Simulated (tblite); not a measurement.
# Si2H5OF: dissociation calculation

- system: Si2H5OF, SMILES O[SiH2][SiH2]F
- method: GFN1-xTB, U-SCC, ALPB solvent water (tblite 0.8.0)

The geometry comes from this level: PBE0-D4/def2-TZVP.

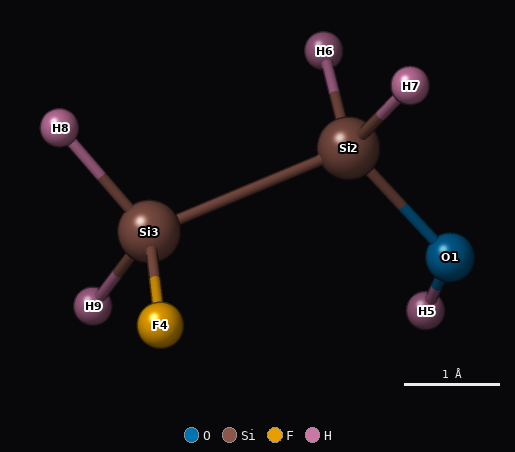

Figure 1. The structure (ball-and-stick view, seen at a tilt; atoms are numbered from 1 in the order of the input).

## Input (job.py)
```python
# GFN1-xTB bond snapping energies
import json
import numpy as np
from tblite.interface import Calculator

symbols = ["O", "Si", "Si", "F", "H", "H", "H", "H", "H"]
numbers = np.array([8, 14, 14, 9, 1, 1, 1, 1, 1])
positions = np.array([  # bohr
    [-1.391972, 2.793204, -2.436046],
    [0.981146, 1.233424, -1.142906],
    [-0.324844, -2.052432, 1.551087],
    [-1.816972, -4.205774, 0.015118],
    [-2.624263, 3.535111, -1.337170],
    [2.617838, 2.924918, 0.416685],
    [2.491226, 0.236783, -3.282832],
    [1.890293, -3.258077, 2.794905],
    [-2.060557, -1.098498, 3.551740],
])

def run(atoms, charge, uhf):
    calc = Calculator("GFN1-xTB", numbers[atoms], positions[atoms], charge=charge, uhf=uhf)
    calc.set("verbosity", 0)
    calc.add("spin-polarization", 1.0)
    calc.add("alpb-solvation", "water")
    return calc.singlepoint()

result = run(list(range(len(numbers))), 0, 0)
a, b = [0, 1, 2, 3, 5, 6, 7, 8], [4]  # atoms on either side of the bond
channels = [[0, 1, 0, 1], [1, 0, -1, 0]]  # charge and unpaired electrons of a, then of b
print(f"whole molecule: E = {result.get('energy'):.8f} Eh")
print("fragment a:", " ".join(symbols[i] for i in a), "  fragment b:", " ".join(symbols[i] for i in b))
de = []
for qa, na, qb, nb in channels:
    ea, eb = run(a, qa, na).get("energy"), run(b, qb, nb).get("energy")
    de.append(float(ea + eb - result.get("energy")))
    print(f"a({qa:+d}, {na}) + b({qb:+d}, {nb}): E(a) = {ea:.6f}, E(b) = {eb:.6f} Eh, snapping energy {de[-1] * 627.5095:.3f} kcal/mol")
out = {k: np.asarray(result.get(k)).tolist() for k in ("energy", "gradient", "charges", "dipole", "orbital-energies", "orbital-occupations")}
out.update(symbols=symbols, positions=(positions * 0.529177210903).tolist(), snap=de)
json.dump(out, open("results.json", "w"))
```

Run on 1 thread of Intel Xeon @ 2.50GHz (Skylake/Cascade Lake), 189 GiB of memory available, shared host.

Run as:
```bash
python job.py
```

## Output
```
whole molecule: E = -16.41092495 Eh
fragment a: O Si Si F H H H H   fragment b: H
a(+0, 1) + b(+0, 1): E(a) = -15.816014, E(b) = -0.434119 Eh, snapping energy 100.899 kcal/mol
a(+1, 0) + b(-1, 0): E(a) = -15.376942, E(b) = -0.760342 Eh, snapping energy 171.712 kcal/mol
```

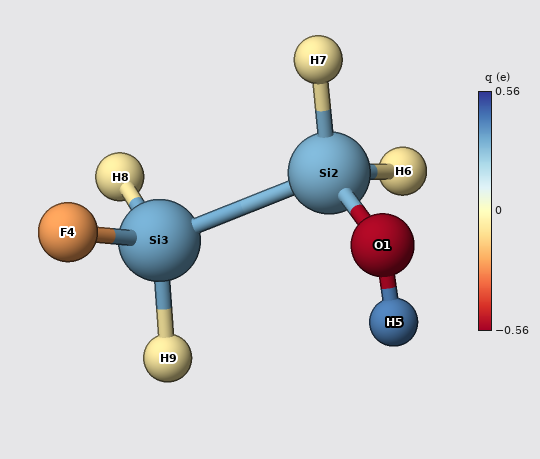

Figure 2. Mulliken charges, as the colour of each atom (ball-and-stick view, seen at a tilt; atoms are numbered from 1 in the order of the input). By element: O −0.54, Si +0.31 to +0.33, F −0.24 and H −0.08 to +0.42 e.

## Results in brief

```tsv
quantity	value
outcome	converged
total energy	−16.410925 hartree
basis functions	36
largest force	1.285 eV/Å
HOMO	−10.93 eV
LUMO	−6.39 eV
dipole moment	2.85 D
wall time	0.56 s
peak memory	0.069 GiB
```
